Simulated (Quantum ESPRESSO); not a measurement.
# Band gap under strain: 1T-HfSSe monolayer

Runs of 1T-HfSSe monolayer, by PBE in Quantum ESPRESSO; each point is a run of its own. Spin–orbit coupling is left out.

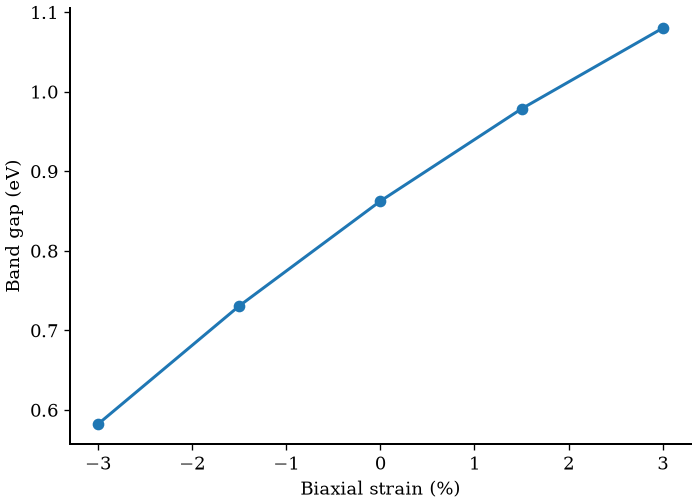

The gap is 0.86 eV in the starting cell, from which the strain counts, 0.58 eV at −3 % and 1.08 eV at +3 %. The gaps are taken between the mesh's k-points, so a finer mesh can make them a little smaller.

Values given without a source come from calculations.

The run (Quantum ESPRESSO, whole script of 5 runs, PBE, HfSeS, k-mesh 12×12×1, cutoff 40 Ry) took 6.5 min on 2 MPI ranks of Arm Neoverse V2, shared host.

[This study's Quantum ESPRESSO runs used version 7.5.]
